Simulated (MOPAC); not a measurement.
## Property calculation, with input and output: CH5FO3Si

System: CH5FO3Si, SMILES CO[Si](O)(O)F.
Method: PM7-HH, closed shell, dispersion built in, COSMO solvent benzene (MOPAC 23.2.5).

The geometry: force field.

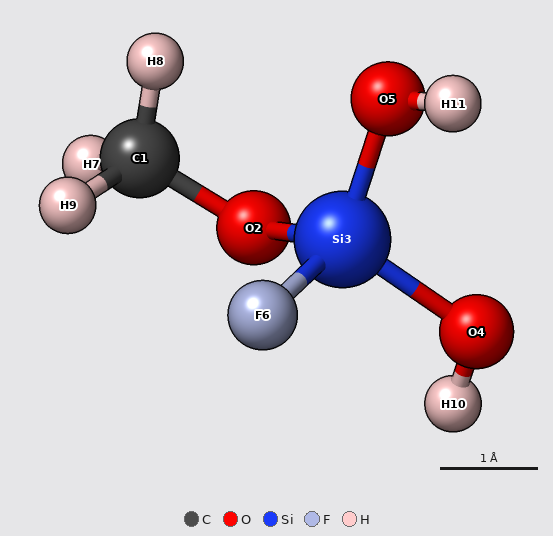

Figure 1. The structure (ball-and-stick view, seen at a tilt; atoms are numbered from 1 in the order of the input). Bond lengths as drawn: C–H 1.06 to 1.17 Å, C–O 1.39 Å, F–Si 1.59 Å, H–O 0.93 Å and O–Si 1.63 to 1.74 Å.

The input (job.mop):
```
PM7-HH DISP SCFCRT=1D-7 EPS=2.27 SINGLET SUPER PRTINT MMOK 1SCF THREADS=1 AUX(PRECISION=6)
job CH5FO3Si

C     -0.589100 1    -0.378100 1     1.648600 1
O      0.509900 1    -0.177300 1     0.824300 1
Si     0.265400 1     0.249500 1    -0.768300 1
O      1.830300 1     0.418200 1    -1.501700 1
O     -0.603500 1    -0.870200 1    -1.578400 1
F     -0.448600 1     1.671900 1    -0.822300 1
H     -0.280000 1    -0.590900 1     2.651400 1
H     -1.235500 1    -1.131300 1     1.267100 1
H     -1.209500 1     0.614300 1     1.744500 1
H      2.405900 1     0.894700 1    -0.943500 1
H     -0.580000 1    -0.757800 1    -2.501100 1
```

Hardware: 1 thread of Arm Neoverse N1, 98 GiB of memory available, shared host.

Run as:
```bash
mopac job.mop
```

What the program printed:
```
MOPAC v23.2.5
PM7-HH CALCULATION RESULTS

 *  PM7        - The PM7 Hamiltonian to be used
 *  MMOK       - APPLY MM CORRECTION TO CONH BARRIER
 *  SINGLET    - SPIN STATE DEFINED AS A SINGLET
 *  EPS=2.27   - USE COSMO IMPLICIT SOLVATION MODEL
 *  1SCF       - DO 1 SCF AND THEN STOP
 *  THREADS=1  - MULTI-THREADING NOT USED
 *  SCFCRT     - DEFAULT SCF CRITERION REPLACED BY   0.100E-06
 *  PRTINT     - INTERATOMIC DISTANCES TO BE PRINTED
 *  AUX        - OUTPUT AUXILIARY INFORMATION
 *  DISP       - PRINT DISPERSION AND HYDROGEN BOND ENERGIES
 *  SUPER      - PRINT SUPERDELOCALIZABILITIES
PM7-HH DISP SCFCRT=1D-7 EPS=2.27 SINGLET SUPER PRTINT MMOK 1SCF THREADS=1 AUX(PRECISION=6)
 job CH5FO3Si

   ATOM   CHEMICAL          X               Y               Z
  NUMBER   SYMBOL      (ANGSTROMS)     (ANGSTROMS)     (ANGSTROMS)

     1       C         -0.58910000  *  -0.37810000  *   1.64860000  *
     2       O          0.50990000  *  -0.17730000  *   0.82430000  *
     3      Si          0.26540000  *   0.24950000  *  -0.76830000  *
     4       O          1.83030000  *   0.41820000  *  -1.50170000  *
     5       O         -0.60350000  *  -0.87020000  *  -1.57840000  *
     6       F         -0.44860000  *   1.67190000  *  -0.82230000  *
     7       H         -0.28000000  *  -0.59090000  *   2.65140000  *
     8       H         -1.23550000  *  -1.13130000  *   1.26710000  *
     9       H         -1.20950000  *   0.61430000  *   1.74450000  *
    10       H          2.40590000  *   0.89470000  *  -0.94350000  *
    11       H         -0.58000000  *  -0.75780000  *  -2.50110000  *

          CARTESIAN COORDINATES

    NO.       ATOM           X           Y           Z

     1         C         -0.5891     -0.3781      1.6486
     2         O          0.5099     -0.1773      0.8243
     3        Si          0.2654      0.2495     -0.7683
     4         O          1.8303      0.4182     -1.5017
     5         O         -0.6035     -0.8702     -1.5784
     6         F         -0.4486      1.6719     -0.8223
     7         H         -0.2800     -0.5909      2.6514
     8         H         -1.2355     -1.1313      1.2671
     9         H         -1.2095      0.6143      1.7445
    10         H          2.4059      0.8947     -0.9435
    11         H         -0.5800     -0.7578     -2.5011

           Empirical Formula: C H5 O3 Si F  =    11 atoms

      MOLECULAR POINT GROUP   :   C1

 SINGLET STATE CALCULATION

      RHF CALCULATION, NO. OF DOUBLY OCCUPIED LEVELS = 19

            INTERATOMIC DISTANCES

                  C  1       O  2      Si  3       O  4       O  5       F  6
 ------------------------------------------------------------------------------
     C    1   0.000000
     O    2   1.388378   0.000000
    Si    3   2.639215   1.666827   0.000000
     O    4   4.051170   2.740137   1.736447   0.000000
     O    5   3.264337   2.737286   1.632476   2.754858   0.000000
     F    6   3.213656   2.655100   1.592462   2.688258   2.656681   0.000000
     H    7   1.070717   2.033052   3.563437   4.766538   4.251337   4.149130
     H    8   1.063337   2.037795   2.881347   4.412067   2.926511   3.583676
     H    9   1.174287   2.104694   2.936422   4.451590   3.689531   2.878532
     H   10   4.160412   2.805195   2.242480   0.932714   3.546048   2.960895
     H   11   4.167045   3.547273   2.175305   2.862049   0.929818   2.956193

                  H  7       H  8       H  9       H 10       H 11
 ------------------------------------------------------------------
     H    7   0.000000
     H    8   1.766720   0.000000
     H    9   1.771707   1.809891   0.000000
     H   10   4.726983   4.717120   4.513877   0.000000
     H   11   5.163924   3.842982   4.506001   3.751329   0.000000
  SCF CRITERION =    0.1000E-06

 -------------------------------------------------------------------------------
 PM7-HH DISP SCFCRT=1D-7 EPS=2.27 SINGLET SUPER PRTINT MMOK 1SCF THREADS=1 AUX(PRECISION=6)
 job CH5FO3Si

     1SCF WAS SPECIFIED, SO BFGS WAS NOT USED
     SCF FIELD WAS ACHIEVED

                              PM7-HH CALCULATION

          FINAL HEAT OF FORMATION =       -288.19502 KCAL/MOL =   -1205.80796 KJ/MOL

          TOTAL ENERGY            =     -38009.07108 KCAL/MOL = ELECTRONIC ENERGY + CORE-CORE REPULSION + SOLVATION ENERGY
          ENERGY OF ATOMS         =      37715.38962 KCAL/MOL
                              SUM =       -293.68146 KCAL/MOL
          DISPERSION ENERGY       =         -0.59352 KCAL/MOL
          H - H CORRECTION ENERGY =          5.44297 KCAL/MOL
          MM CORR. FOR Si-O-H     =          0.63699 KCAL/MOL
                              SUM =       -288.19502 KCAL/MOL = FINAL HEAT OF FORMATION

          VAN DER WAALS AREA      =        124.83 SQUARE ANGSTROMS

          TOTAL ENERGY            =      -1648.22932 EV
          ELECTRONIC ENERGY       =      -3427.92743 EV
          CORE-CORE REPULSION     =       1779.69811 EV

          DIELECTRIC ENERGY       =         -0.18819 EV
          COSMO AREA              =        124.83 SQUARE ANGSTROMS
          COSMO VOLUME            =        113.62 CUBIC ANGSTROMS

          IONIZATION POTENTIAL    =         11.201630 EV
          HOMO LUMO ENERGIES (EV) =        -11.202 -0.167
          NO. OF FILLED LEVELS    =         19
          MOLECULAR WEIGHT        =        112.1326         POINT GROUP:  C1

          MOLECULAR DIMENSIONS (Angstroms)

            Atom       Atom       Distance
            H    11    H     7     5.16392
            H    10    H     8     4.30481
            F     6    O     4     2.20353

          SCF CALCULATIONS        =          2

          WALL-CLOCK TIME         =      0.023 SECONDS
          COMPUTATION TIME        =      0.022 SECONDS

   ATOM   CHEMICAL          X               Y               Z
  NUMBER   SYMBOL      (ANGSTROMS)     (ANGSTROMS)     (ANGSTROMS)

     1       C         -0.58910000  *  -0.37810000  *   1.64860000  *
     2       O          0.50990000  *  -0.17730000  *   0.82430000  *
     3      Si          0.26540000  *   0.24950000  *  -0.76830000  *
     4       O          1.83030000  *   0.41820000  *  -1.50170000  *
     5       O         -0.60350000  *  -0.87020000  *  -1.57840000  *
     6       F         -0.44860000  *   1.67190000  *  -0.82230000  *
     7       H         -0.28000000  *  -0.59090000  *   2.65140000  *
     8       H         -1.23550000  *  -1.13130000  *   1.26710000  *
     9       H         -1.20950000  *   0.61430000  *   1.74450000  *
    10       H          2.40590000  *   0.89470000  *  -0.94350000  *
    11       H         -0.58000000  *  -0.75780000  *  -2.50110000  *

                             CARTESIAN COORDINATES

   1    C       -0.589100000    -0.378100000     1.648600000
   2    O        0.509900000    -0.177300000     0.824300000
   3   Si        0.265400000     0.249500000    -0.768300000
   4    O        1.830300000     0.418200000    -1.501700000
   5    O       -0.603500000    -0.870200000    -1.578400000
   6    F       -0.448600000     1.671900000    -0.822300000
   7    H       -0.280000000    -0.590900000     2.651400000
   8    H       -1.235500000    -1.131300000     1.267100000
   9    H       -1.209500000     0.614300000     1.744500000
  10    H        2.405900000     0.894700000    -0.943500000
  11    H       -0.580000000    -0.757800000    -2.501100000

            INTERATOMIC DISTANCES

                  C  1       O  2      Si  3       O  4       O  5       F  6
 ------------------------------------------------------------------------------
     C    1   0.000000
     O    2   1.388378   0.000000
    Si    3   2.639215   1.666827   0.000000
     O    4   4.051170   2.740137   1.736447   0.000000
     O    5   3.264337   2.737286   1.632476   2.754858   0.000000
     F    6   3.213656   2.655100   1.592462   2.688258   2.656681   0.000000
     H    7   1.070717   2.033052   3.563437   4.766538   4.251337   4.149130
     H    8   1.063337   2.037795   2.881347   4.412067   2.926511   3.583676
     H    9   1.174287   2.104694   2.936422   4.451590   3.689531   2.878532
     H   10   4.160412   2.805195   2.242480   0.932714   3.546048   2.960895
     H   11   4.167045   3.547273   2.175305   2.862049   0.929818   2.956193

                  H  7       H  8       H  9       H 10       H 11
 ------------------------------------------------------------------
     H    7   0.000000
     H    8   1.766720   0.000000
     H    9   1.771707   1.809891   0.000000
     H   10   4.726983   4.717120   4.513877   0.000000
     H   11   5.163924   3.842982   4.506001   3.751329   0.000000

           Empirical Formula: C H5 O3 Si F  =    11 atoms

      MOLECULAR POINT GROUP   :   C1

                  EIGENVALUES
 -40.66859 -30.99059 -30.75077 -29.94602 -24.42525 -18.51206 -17.67970 -17.43986
 -16.74993 -16.15574 -16.05366 -15.62942 -14.87625 -13.83038 -13.50122 -12.92902
 -12.48648 -11.82727 -11.20163  -0.16676  -0.15243   0.23337   2.30532   4.24643
   4.87804   5.61972   5.68068   6.08960   6.74303  23.70122  23.82648  24.65975
  24.71703  24.80462

           SUPERDELOCALIZABILITIES

 Mulliken electronegativity:        5.684196
 Parr & Pople absolute hardness:    5.517434
 Schuurmann MO shift alpha:        -5.684196

 Ehomo:                           -11.201630
 Elumo:                            -0.166762

  a   n        Dn(r)        De(r)   q(r) - Z(r)

  C   1    -0.381251    -0.406267    -4.138025
  O   2    -0.199466    -0.677850    -6.418073
 Si   3    -1.133961    -0.273822    -3.223825
  O   4    -0.260967    -0.028275    -0.340585
  O   5    -0.181330    -0.490308    -5.074970
  F   6    -0.175417    -0.711167    -6.706619

 Total:    -2.332391    -2.587689

  a   n        piS(r)

  C   1    -0.185638
  O   2    -0.125884
 Si   3    -0.210703
  O   4    -0.118844
  O   5    -0.116308
  F   6    -0.064159

 Total:    -0.821536

  a   n       homo-1         homo         lumo       lumo+1

  C   1    19.458849    17.234129     0.715878     7.064888
  O   2    43.775361    57.573641     4.776254    18.421523
 Si   3     6.616386     1.695444    62.940748    58.928506
  O   4     0.345591     0.735034     0.708701     0.748048
  O   5     6.964564     0.502001    14.234599     0.745535
  F   6     2.231980     1.887813    11.081411     9.379335

              NET ATOMIC CHARGES AND DIPOLE CONTRIBUTIONS

  ATOM NO.   TYPE          CHARGE      No. of ELECS.   s-Pop       p-Pop       d-Pop
    1          C          -0.138028        4.1380     1.06568     3.07235
    2          O          -0.418070        6.4181     1.77535     4.64272
    3         Si           0.776175        3.2238     0.65394     2.14479     0.42510
    4          O          -0.556186        6.5562     1.77725     4.77893
    5          O          -0.530640        6.5306     1.73114     4.79950
    6          F          -0.288305        7.2883     1.92491     5.36339
    7          H           0.146197        0.8538     0.85380
    8          H           0.134528        0.8655     0.86547
    9          H           0.140881        0.8591     0.85912
   10          H           0.358378        0.6416     0.64162
   11          H           0.375069        0.6249     0.62493
 DIPOLE           X         Y         Z       TOTAL
 POINT-CHG.    -1.091    -0.233     1.292     1.707
 HYBRID         0.224     0.294    -0.337     0.500
 SUM           -0.867     0.061     0.955     1.291

          ATOMIC ORBITAL ELECTRON POPULATIONS

     Atom    s        px        py        pz      x^2-y^2     xz        z^2       yz        xy
    1  C   1.06568   0.92532   1.14950   0.99753
    2  O   1.77535   1.42353   1.83424   1.38495
    3 Si   0.65394   0.71005   0.70286   0.73188   0.08487   0.08150   0.09019   0.08402   0.08451
    4  O   1.77725   1.43701   1.77619   1.56573
    5  O   1.73114   1.75636   1.65339   1.38975
    6  F   1.92491   1.84573   1.58625   1.93140
    7  H   0.85380
    8  H   0.86547
    9  H   0.85912
   10  H   0.64162
   11  H   0.62493

 *                    *
 * JOB ENDED NORMALLY *
 *                    *

 TOTAL JOB TIME:             0.04 SECONDS

 == MOPAC DONE ==
```

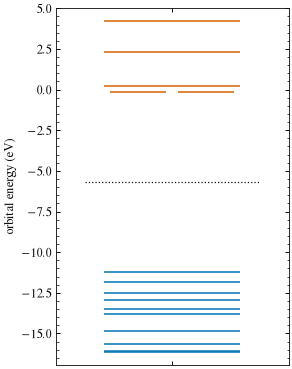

Figure 2. Orbital energies near the frontier; the dotted line parts filled from empty levels, and levels within 0.02 eV of each other stand side by side. Highest filled −11.20 eV, lowest empty −0.17 eV, 11.03 eV apart.

Summary:

```csv
quantity,value
outcome,converged
total energy,−60.571310 hartree
dispersion energy,−0.000946 hartree
heat of formation,−288.20 kcal/mol
basis functions,34
HOMO,−11.20 eV
LUMO,−0.17 eV
dipole moment,1.29 D
peak memory,0.074 GiB
```

Notes:

Settings chosen away from the usual ones: keyword; scfcrt. MOPAC's energies along a path are heats of formation.
